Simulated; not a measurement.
# Scatterers in a linear Ag chain, part 5 of 6

Wanted: T(E), conductance and thermopower of the chain with each of a few defects.

DFT PBE, plane waves, PAW; relaxation of a chain's period (the session's first sound run).

So far, conductance of the junction (G₀): step 5 (the open system, 13 atoms, spin none, defect F placed at the side, top site) 0.615; step 8 (the open system, 13 atoms, spin none, defect C set into the chain) 0.668.

## (10) Relaxation of the scattering region, 12 atoms, spin collinear, defect one Ag replaced by Co

This step: DFT PBE, plane waves, PAW; relaxation of a junction in a chain, ends held.

System of this step: linear Ag chain, one Ag replaced by Co. The cell holds 12 atoms: 11 Ag and 1 Co. Cell: a = 7.500 Å, b = 7.500 Å, c = 31.495 Å, α = 90.0°, β = 90.0°, γ = 90.0°. Regions: held atoms, 7 atoms (7 Ag); free atoms, 5 atoms (4 Ag and 1 Co). Vacuum lies along a and b. The structure's axis is c.

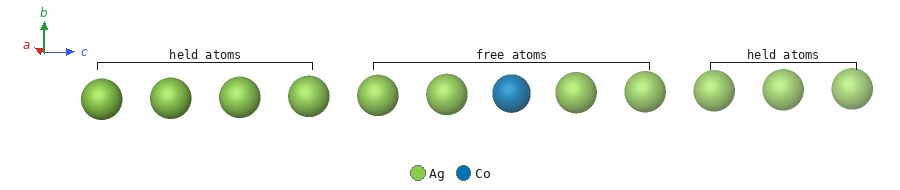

The cell of this step (silver green, cobalt blue).

5 atoms at the defect are free to relax, while 7 stay where the perfect chain has them, so that the ends still repeat as a lead.

Input file input.yaml:

```yaml
crystal:
  lattice:
    - [7.5, 0.0, 0.0]
    - [0.0, 7.5, 0.0]
    - [0.0, 0.0, 31.4952231622]
  atoms:
    - { symbol: Ag, position: [0.5, 0.5, 0.0] }
    - { symbol: Ag, position: [0.5, 0.5, 0.084238232] }
    - { symbol: Ag, position: [0.5, 0.5, 0.168476465] }
    - { symbol: Ag, position: [0.5, 0.5, 0.252714697] }
    - { symbol: Ag, position: [0.5, 0.5, 0.33695293] }
    - { symbol: Ag, position: [0.5, 0.5, 0.421191162] }
    - { symbol: Co, position: [0.5, 0.5, 0.5], spin: 2.0 }
    - { symbol: Ag, position: [0.5, 0.5, 0.578808838] }
    - { symbol: Ag, position: [0.5, 0.5, 0.66304707] }
    - { symbol: Ag, position: [0.5, 0.5, 0.747285303] }
    - { symbol: Ag, position: [0.5, 0.5, 0.831523535] }
    - { symbol: Ag, position: [0.5, 0.5, 0.915761768] }
magnetization:
  spin_polarized: true
kpoints:
  mp_grid: { grid: [1, 1, 2] }
scf:
  occupations: { method: fermi_dirac, width: 0.05 }
hamiltonian:
  xc: pbe
relax:
  constraints: [{ sites: [0, 1, 2, 3, 9, 10, 11] }]
  f_tol: 0.03
  max_steps: 40
```

Launch:

```bash
$ dft run input.yaml --threads 4 --pin off --max-ram 8192MiB --backend cpu --events-out ev --progress --plain --runs-dir out
```

Numbers of over 12 decimals in the logs are rounded to 6 here.

Log:

```text
[...]
Crystal: 12 atoms, lattice volume = 1771.606 Å³
Basis set: ecut = 420 eV, 34633 PW (Γ), exchange–correlation on 108×108×432 points (8 copies of the dense FFT grid, shifted against one another)
Bands: 137, of which v1, the nominal top of the filled ones, is band 113 counted from 1 (112 counted from 0)
Symmetry: 16 space group operations
[...]
k-points: 2
[...]
Starting moments: Σ|m| = 2 μB on 1 of 12 sites
[...]
SCF iter   1: F=—  HF=-88602.764251 eV  |F-HF|=—  |Δ(HF+E_count)|=         —  Δρ=1.14e-2 (↑1.14e-2 ↓5.71e-3)  dr2=4.72e0  dr2_m=2.37e-1  M=2.396 μB ∫|m|=2.414 μB  β_m=0.30  ethr=2.04e-3  ⟨swp⟩=2.0  Hψ=3004  notcnv=0
[...]
spin=Collinear: LDOS preconditioning applied to the charge; magnetization (m = ρ↑ − ρ↓) channel mixes plain (no charge-response kernel on spin).
SCF iter   2: F=—  HF=-88602.990834 eV  |F-HF|=—  |Δ(HF+E_count)|=         —  Δρ=7.39e-3 (↑7.39e-3 ↓4.79e-3)  dr2=1.27e0  dr2_m=3.11e-1  M=2.533 μB ∫|m|=2.576 μB  β_m=0.30  ethr=2.04e-3  ⟨swp⟩=2.0  Hψ=771  notcnv=0
[...]
SCF iter  12: F=-88604.016415 eV  HF=-88604.016417 eV  |F-HF|=2.70e-6  |Δ(HF+E_count)|=   7.94e-6  Δρ=1.40e-5 (↑6.44e-6 ↓1.40e-5)  dr2=3.92e-6  dr2_m=6.54e-7  M=2.513 μB ∫|m|=2.695 μB  ethr=4.13e-9  ⟨swp⟩=1.0  Hψ=1566  notcnv=0
SCF 1 converged in 12 iterations: F = -88604.016415 eV  dr2 = 3.92e-6
[...]
relax step   1: F+E_penalty+E_count = -88604.01641478 eV  Δ(F+E_penalty+E_count) = +0.000e0 eV  max|allowed force component| = 5.772e-2 eV/Å  Δτ_max = 0.0000 Å  (12 SCF iters, dr2 threshold 2.25e-5 eV, accepted)
[...]
Starting moments: Σ|m| = 2 μB on 1 of 12 sites; this step starts from the density that it was given
[...]
SCF iter  11: F=-88604.017471 eV  HF=-88604.017471 eV  |F-HF|=5.07e-8  |Δ(HF+E_count)|=   3.89e-9  Δρ=1.46e-6 (↑1.01e-7 ↓1.46e-6)  dr2=5.52e-8  dr2_m=8.00e-9  M=2.512 μB ∫|m|=2.696 μB  ethr=2.33e-12  ⟨swp⟩=1.0  Hψ=1375  notcnv=0
SCF 2 converged in 11 iterations: F = -88604.017471 eV  dr2 = 5.52e-8
relax step   2: F+E_penalty+E_count = -88604.01747114 eV  Δ(F+E_penalty+E_count) = -1.056e-3 eV  max|allowed force component| = 1.555e-2 eV/Å  Δτ_max = 0.0102 Å  (11 SCF iters, accepted)
SCF converged after 11 iterations
Magnetization: 2.5119 μB (114.2559 up, 111.7441 down)
Absolute magnetization: 2.6991 μB (∫|ρ↑−ρ↓|, with the PAW one-centre terms)
[...]
Per-site moments (μB) at R_I (Å): [(0.00405718, 1.094405), (-0.00175014, 1.094405), (0.00433842, 1.094405), (-0.00229685, 1.090197), (0.00704294, 1.090197), (0.019343, 1.027724), (2.226028, 1.027724), (0.019343, 1.027724), (0.00704294, 1.090197), (-0.00229685, 1.090197), (0.00433842, 1.094405), (-0.00175014, 1.094405)]
Free energy (F): -88604.017471 eV
[...]
Internal energy: -88603.901873 eV  (E = F + TS)
E sigma→0 (E₀):  -88603.959672 eV
Entropy (-TS):   -0.115598 eV (-9.633 meV/atom)
Fermi energy:    -2.619399 eV
[...]
--- Forces (eV/Å), atoms counted from 1 ---
  atom   1  Ag    -0.00000000     0.00000000     0.00000000
  atom   2  Ag    -0.00000000     0.00000000     0.00028736
  atom   3  Ag    -0.00000000     0.00000000    -0.00222285
  atom   4  Ag    -0.00000000     0.00000000    -0.03885280
  atom   5  Ag     0.00000000     0.00000000     0.00447544
  atom   6  Ag     0.00000000     0.00000000    -0.01555202
  atom   7  Co    -0.00000000     0.00000000     0.00000000
  atom   8  Ag     0.00000000     0.00000000     0.01555202
  atom   9  Ag     0.00000000     0.00000000    -0.00447544
  atom  10  Ag     0.00000000     0.00000000     0.03885280
  atom  11  Ag    -0.00000000     0.00000000     0.00222285
  atom  12  Ag    -0.00000000    -0.00000000    -0.00028736
  max |Σ_I F_I| component: 2.17e-19 eV/Å
--- Relaxed structure (2 steps of the walk, 2 accepted, 0 SCFs on fresh bases) ---
  F+E_penalty+E_count = -88604.01747114 eV   max|allowed force component| = 1.555e-2 eV/Å
  atoms:
    - { symbol: Ag, position: [0.5, 0.5, 0.0] }
    - { symbol: Ag, position: [0.5, 0.5, 0.084238232] }
    - { symbol: Ag, position: [0.5, 0.5, 0.168476465] }
    - { symbol: Ag, position: [0.5, 0.5, 0.252714697] }
    - { symbol: Ag, position: [0.5, 0.5, 0.336629] }
    - { symbol: Ag, position: [0.5, 0.5, 0.420894] }
    - { symbol: Co, position: [0.5, 0.5, 0.5] }
    - { symbol: Ag, position: [0.5, 0.5, 0.579106] }
    - { symbol: Ag, position: [0.5, 0.5, 0.663371] }
    - { symbol: Ag, position: [0.5, 0.5, 0.747285303] }
    - { symbol: Ag, position: [0.5, 0.5, 0.831524] }
    - { symbol: Ag, position: [0.5, 0.5, 0.915761768] }
```

Run time: 40 s. Hardware: 4 threads of Arm Neoverse V2, shared host; peak memory 3.7 GiB; 2.5 min of CPU time.

Relaxation path:

| step | energy less that of the first step (eV) | largest force component (eV/Å) |
| --- | --- | --- |
| 1 | 0.0000 | 0.0577 |
| 2 | -0.0011 | 0.0156 |

Forces are held to the 16 operations that the run works with; a distortion that breaks them can't arise in this run.

The atoms that moved most (Å):

| atom | dx | dy | dz | length |
| --- | --- | --- | --- | --- |
| Ag9 | 0.000 | 0.000 | 0.010 | 0.010 |
| Ag5 | 0.000 | 0.000 | -0.010 | 0.010 |
| Ag8 | 0.000 | 0.000 | 0.009 | 0.009 |
| Ag6 | 0.000 | 0.000 | -0.009 | 0.009 |

This step gave:

```yaml
energy_at_zero_smearing: -88603.9597 eV
total_moment: 2.512 μB
absolute_moment: 2.699 μB
```

Site moment by atom:

| atom | site moment (μB) |
| --- | --- |
| Ag1 | 0.00 |
| Ag2 | 0.00 |
| Ag3 | 0.00 |
| Ag4 | 0.00 |
| Ag5 | 0.01 |
| Ag6 | 0.02 |
| Co7 | 2.23 |
| Ag8 | 0.02 |
| Ag9 | 0.01 |
| Ag10 | 0.00 |
| Ag11 | 0.00 |
| Ag12 | 0.00 |

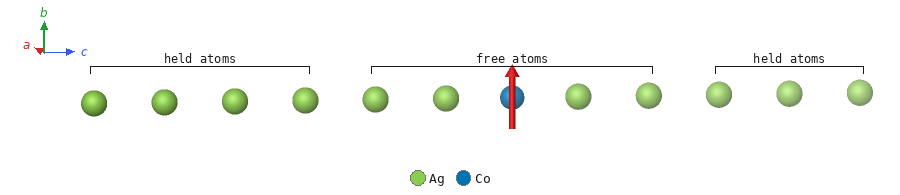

Site moment as arrows, the longest 2.23 μB. Up and down stand for the sign. Arrows give size and sign along the axis of quantisation, drawn up and down the page.

The largest force component on a free atom ends at 0.016 eV/Å, under the limit of 0.03. Co ends nearest to Ag at 2.49 Å and Ag at 2.49 Å; its sphere holds +2.23 μB.

## (11) Transmission between the leads, 12 atoms, spin collinear, defect one Ag replaced by Co

This step: DFT PBE, plane waves, PAW; transmission of a junction in a chain.

The transmission is computed for this geometry, now with spin, unlike the transmission run before, since moments are present or seeded here.

Input file input.yaml:

```yaml
crystal:
  lattice:
    - [7.5, 0.0, 0.0]
    - [0.0, 7.5, 0.0]
    - [0.0, 0.0, 31.4952231622]
  atoms:
    - { symbol: Ag, position: [0.5, 0.5, 0.0] }
    - { symbol: Ag, position: [0.5, 0.5, 0.084238232] }
    - { symbol: Ag, position: [0.5, 0.5, 0.168476465] }
    - { symbol: Ag, position: [0.5, 0.5, 0.252714697] }
    - { symbol: Ag, position: [0.5, 0.5, 0.3366290963] }
    - { symbol: Ag, position: [0.5, 0.5, 0.4208943097] }
    - { symbol: Co, position: [0.5, 0.5, 0.5], spin: 2.23 }
    - { symbol: Ag, position: [0.5, 0.5, 0.5791056903] }
    - { symbol: Ag, position: [0.5, 0.5, 0.6633709037] }
    - { symbol: Ag, position: [0.5, 0.5, 0.747285303] }
    - { symbol: Ag, position: [0.5, 0.5, 0.831523535] }
    - { symbol: Ag, position: [0.5, 0.5, 0.915761768] }
magnetization:
  spin_polarized: true
kpoints:
  mp_grid: { grid: [1, 1, 4] }
scf:
  occupations: { method: fermi_dirac, width: 0.05 }
hamiltonian:
  xc: pbe
output:
  transmission:
    e_range: [-2, 2]
    de: 0.035
    kmesh: [1, 1]
    reduced_basis: true
    leads: [[11, 0]]
  dos: { projected: true, e_range: [-4, 3] }
  write_potential: true
  write_density: true
  volumetric_format: npy
```

Log:

```text
[...]
Crystal: 12 atoms, lattice volume = 1771.606 Å³
Basis set: ecut = 420 eV, 34633 PW (Γ)
Bands: 137, of which v1, the nominal top of the filled ones, is band 113 counted from 1 (112 counted from 0)
Symmetry: 16 space group operations
[...]
k-points: 3 of 4
[...]
Starting moments: Σ|m| = 2.23 μB on 1 of 12 sites
[...]
SCF iter  15: F=-88604.028855 eV  HF=-88604.028855 eV  |F-HF|=1.99e-8  |Δ(HF+E_count)|=   2.59e-8  Δρ=8.29e-7 (↑5.03e-7 ↓8.29e-7)  dr2=2.45e-8  dr2_m=4.83e-9  M=2.435 μB ∫|m|=2.645 μB  ethr=9.02e-12  ⟨swp⟩=10.7  Hψ=3663  notcnv=0
SCF 1 converged in 15 iterations: F = -88604.028855 eV  dr2 = 2.45e-8
[...]
transmission: 80 of 480 steps passed
transmission: 120 of 480 steps passed
[...]
transmission: 480 of 480 steps passed
Symmetry: 8 space group operations
[...]
SCF iter   9: F=-88604.048538 eV  HF=-88604.048538 eV  |F-HF|=8.79e-9  |Δ(HF+E_count)|=  2.91e-11  Δρ=4.86e-7 (↑5.14e-8 ↓4.86e-7)  dr2=9.50e-9  dr2_m=1.07e-9  M=2.486 μB ∫|m|=2.690 μB  ethr=4.21e-12  ⟨swp⟩=1.0  Hψ=1668  notcnv=0
SCF 2 converged in 9 iterations: F = -88604.048538 eV  dr2 = 9.50e-9
[...]
SCF iter   2: F=-88604.048538 eV  HF=-88604.048538 eV  |F-HF|=1.31e-8  |Δ(HF+E_count)|=  2.62e-10  Δρ=6.22e-7 (↑5.58e-8 ↓6.22e-7)  dr2=1.47e-8  dr2_m=1.36e-9  M=2.486 μB ∫|m|=2.690 μB  ethr=3.53e-12  ⟨swp⟩=10.5  Hψ=2063  notcnv=0
SCF 3 converged in 2 iterations: F = -88604.048538 eV  dr2 = 1.47e-8
transmission: 80 of 480 steps passed
transmission: 120 of 480 steps passed
[...]
transmission: 480 of 480 steps passed
Symmetry: 4 space group operations
[...]
SCF iter  10: F=-88604.060676 eV  HF=-88604.060676 eV  |F-HF|=4.07e-9  |Δ(HF+E_count)|=  1.46e-11  Δρ=3.58e-7 (↑3.58e-7 ↓2.89e-7)  dr2=2.92e-9  dr2_m=1.35e-10  M=2.512 μB ∫|m|=2.701 μB  ethr=1.30e-12  ⟨swp⟩=1.0  Hψ=3080  notcnv=0
SCF 4 converged in 10 iterations: F = -88604.060676 eV  dr2 = 2.92e-9
[...]
SCF iter   2: F=-88604.060676 eV  HF=-88604.060676 eV  |F-HF|=7.06e-9  |Δ(HF+E_count)|=  7.28e-10  Δρ=6.35e-7 (↑1.42e-7 ↓6.35e-7)  dr2=9.12e-9  dr2_m=2.20e-9  M=2.512 μB ∫|m|=2.701 μB  ethr=1.26e-12  ⟨swp⟩=10.8  Hψ=3363  notcnv=0
SCF 5 converged in 2 iterations: F = -88604.060676 eV  dr2 = 9.12e-9
transmission: 80 of 480 steps passed
transmission: 120 of 480 steps passed
[...]
transmission: 480 of 480 steps passed
Symmetry: 2 space group operations
[...]
SCF iter   3: F=-88604.060676 eV  HF=-88604.060676 eV  |F-HF|=2.97e-8  |Δ(HF+E_count)|=   2.26e-7  Δρ=7.33e-7 (↑4.25e-7 ↓7.33e-7)  dr2=3.11e-8  dr2_m=8.84e-10  M=2.512 μB ∫|m|=2.701 μB  ethr=4.42e-11  ⟨swp⟩=2.0  Hψ=2322  notcnv=0
an SCF along what the orbitals of the run's state read of its open shells (or to have them read: on a GPU, or by another smearing), with 14 of the crystal's symmetry operations given up, reached no lower state that the run goes on to. This is no proof of a minimum
[...]
SCF iter   4: F=—  HF=-88604.048533 eV  |F-HF|=—  |Δ(HF+E_count)|=   1.58e-4  Δρ=1.01e-4 (↑1.45e-5 ↓1.01e-4)  dr2=2.86e-4  dr2_m=3.41e-5  M=2.488 μB ∫|m|=2.694 μB  ethr=4.42e-7  ⟨swp⟩=1.0  Hψ=2296  notcnv=0
an SCF from an earlier converged SCF that another search, or another magnetic order, replaced, along what its orbitals showed of its open shells (or to have them read), with 12 of the crystal's symmetry operations given up, reached no lower state that the run goes on to. This is no proof of a minimum
[...]
SCF iter   3: F=—  HF=-88604.060882 eV  |F-HF|=—  |Δ(HF+E_count)|=   2.71e-3  Δρ=5.12e-4 (↑6.35e-5 ↓5.12e-4)  dr2=9.12e-3  dr2_m=8.85e-4  M=2.535 μB ∫|m|=2.722 μB  ethr=4.42e-7  ⟨swp⟩=1.0  Hψ=2375  notcnv=0
[...]
SCF converged after 2 iterations
Stability not told: the SCF's own minimisation came to no verdict on its close; the lowest value that the minimisation read is 2.1e-2 (residual 1.9e-4): no lower mode is shown, and none is ruled out
Magnetization: 2.5118 μB (114.2559 up, 111.7441 down)
Absolute magnetization: 2.7024 μB (∫|ρ↑−ρ↓|, with the PAW one-centre terms)
[...]
Per-site moments (μB) at R_I (Å): [(0.00210556, 1.094405), (-0.00286277, 1.094405), (0.00243701, 1.094405), (-0.00333155, 1.090197), (0.00371087, 1.090197), (0.021543, 1.027724), (2.269991, 1.027724), (0.021543, 1.027724), (0.00371087, 1.090197), (-0.00333155, 1.090197), (0.00243701, 1.094405), (-0.00286277, 1.094405)]
Free energy (F): -88604.060676 eV
[...]
Internal energy: -88603.999003 eV  (E = F + TS)
E sigma→0 (E₀):  -88604.029840 eV
Entropy (-TS):   -0.061673 eV (-5.139 meV/atom)
Fermi energy:    -2.564875 eV
[...]
--- Band table (eV; the first three rows and the last of 6) ---
  k-point 0 ↑: bands = [... 109 lower, -3.6337, -3.6103, -3.3364, -3.2949, -2.6972, -2.6645, -1.6167, -1.6029, ... 20 higher]
  k-point 1 ↑: bands = [... 109 lower, -3.6523, -3.5737, -3.4204, -3.1905, -2.8752, -2.4584, -1.9242, -1.2650, ... 20 higher]
  k-point 2 ↑: bands = [... 109 lower, -3.6613, -3.5246, -3.4881, -3.0643, -3.0252, -2.2105, -2.2034, -0.9130, ... 20 higher]
  k-point 2 ↓: bands = [... 109 lower, -3.0252, -3.0210, -2.5795, -2.1887, -2.1445, -1.8840, -1.8738, -0.8836, ... 20 higher]
--- Transmission ---
  basis      : 497 plane waves across, 40 finite elements along
  points     : 1, standing for a mesh of 1 x 1
[...]
filled         : 3.0 meV over the level at which it is neutral
    channels       : 1.000000e0 up, 1.000000e0 down
[...]
junction   : crystal 0 to crystal 0, 0.63 to 29.47 Å
    transmission   : 9.908079e-1 up, 2.338893e-3 down
    error estimate : 1.084269e-4 up, 1.147124e-5 down from the reduction of the transverse basis, at the most 1.213069e-3 at -1.090000 eV
    conductance    : 1.0064e14 S/m² at 300 K (1.1298e14 on every other energy)
[...]
resistance     : 1.3227e-4 Ω µm² beyond half of each lead's own
```

Run time: 22 min. Hardware: 4 threads; peak memory 5.4 GiB; 85 min of CPU time.

This step gave:

| Quantity | Value |
| --- | --- |
| energy at zero smearing | -88604.0298 eV |
| absolute moment | 2.702 μB |
| transmission at the energy nearest the Fermi level, spin up | 0.9908 |
| transmission at the energy nearest the Fermi level, spin down | 0.002339 |
| channels at the energy nearest the Fermi level, spin up | 1 |
| channels at the energy nearest the Fermi level, spin down | 1 |
| step of the lead's Hamiltonian | 6.1 meV |
| conductance of the junction | 0.7306 G₀ |

The transmission by energy, zero at the Fermi level:

| energy (eV) | spin up | spin down |
| --- | --- | --- |
| -2.000 | 0.347 | 0.0477 |
| -1.510 | 0 | 0 |
| -0.985 | 0.857 | 0.912 |
| -0.495 | 0.961 | 0.986 |
| -0.005 | 0.991 | 0.00234 |
| 0.485 | 1.000 | 0.985 |
| 1.010 | 0.999 | 0.984 |
| 1.500 | 0.994 | 0.980 |

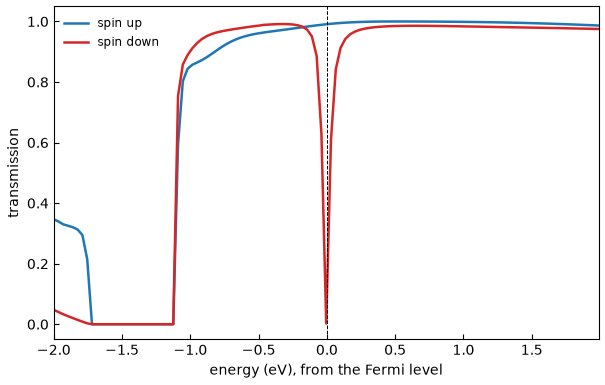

Transmission against energy.

The open channels of the lead by energy, zero at the Fermi level:

| energy (eV) | spin up | spin down |
| --- | --- | --- |
| -2.0000 | 3 | 3 |
| -1.7550 | 1 | 1 |
| -1.5100 | 0 | 0 |
| -1.2650 | 0 | 0 |
| -0.9850 | 1 | 1 |
| -0.7400 | 1 | 1 |
| -0.4950 | 1 | 1 |
| -0.2500 | 1 | 1 |
| -0.0050 | 1 | 1 |
| 0.2400 | 1 | 1 |
| 0.4850 | 1 | 1 |
| 0.7650 | 1 | 1 |
| 1.0100 | 1 | 1 |
| 1.2550 | 1 | 1 |
| 1.5000 | 1 | 1 |
| 1.7450 | 1 | 1 |

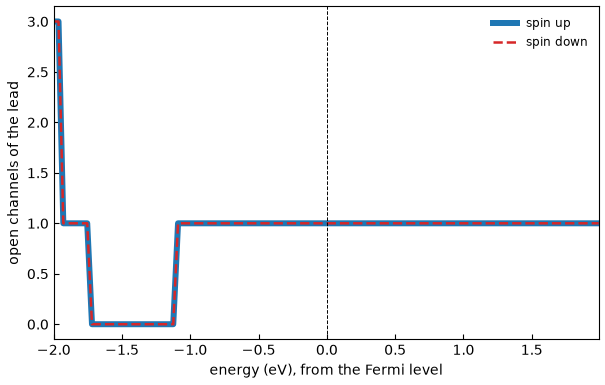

Open channels of the lead against energy.

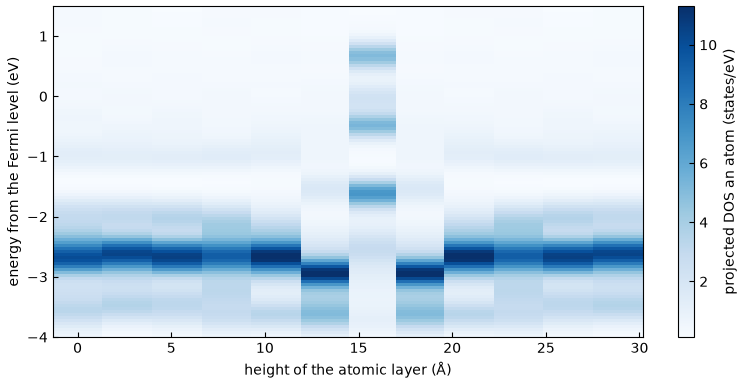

Projected DOS an atom over height of the atomic layer and energy from the Fermi level. Layers: Ag Ag Ag Ag Ag Ag Co Ag Ag Ag Ag Ag (hydrogen named only where alone); broadened by a Gaussian of 0.15 eV, since few k-points sample the long cell.

Site moment by atom:

| atom | site moment (μB) |
| --- | --- |
| Ag1 | 0.00 |
| Ag2 | 0.00 |
| Ag3 | 0.00 |
| Ag4 | 0.00 |
| Ag5 | 0.00 |
| Ag6 | 0.02 |
| Co7 | 2.27 |
| Ag8 | 0.02 |
| Ag9 | 0.00 |
| Ag10 | 0.00 |
| Ag11 | 0.00 |
| Ag12 | 0.00 |

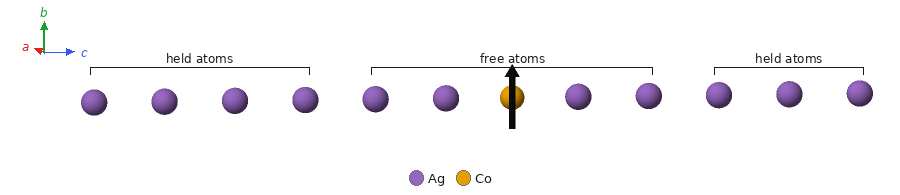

Site moment as arrows, the longest 2.27 μB. Up and down stand for the sign. Arrows give size and sign along the axis of quantisation, drawn up and down the page.

The conductance is 0.731 G₀, with 1 spin-up and 1 spin-down channels open in the lead; the transmission at the nearest energy alone would give 0.497 G₀, so T(E) varies within the thermal window. The lead's Hamiltonian steps by 6.1 meV, which the program lets pass, though it counts in the error estimate. The largest term of the program's error estimate is 12 %.

[end of part 5 of 6]

[Logs are printed without paths, hosts, clocks, repeated set-up lines and the standing remarks that a program may print on its own settings, such as how far it seeks lower states.]

[Hosts, paths, dates, database ids (printed as entryN), source tags and the programs' standing remarks are cut or masked in the printed files.]
